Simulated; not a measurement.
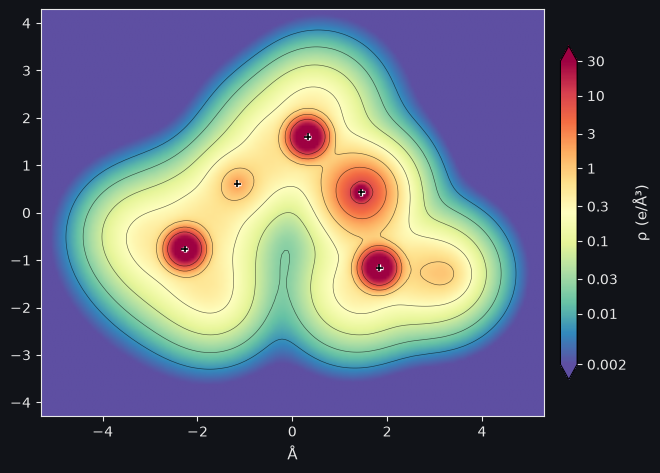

The electron density on a plane through atoms (crosses mark nuclei in the plane).

Level of theory: UKS PBE0-D4/def2-TZVPP.

Candidates:
A. C3H11AlN (doublet)
B. C3H10AlS (doublet)
C. H···H5OSi2···H3Si (doublet)

Which system is this?

Answer. Candidate C: H···H5OSi2···H3Si on the plane of atoms Si2, O3 and Si4, which holds H, Si and O. Si5···H1 (1.77 Å): the density falls to about 0.55 e/Å³ on the way. Si–O (1.63 Å): the density is about 1.1 e/Å³ at the midpoint.

Time and hardware: 3 timed runs behind this (PBE0-D4/def2-TZVPP) took 2.2 to 16 s of wall time each, on 4 to 5 threads of AMD EPYC 7R13, plus one NVIDIA H100 GPU for 2 of the runs. Shared hosts and GPUs; development build.
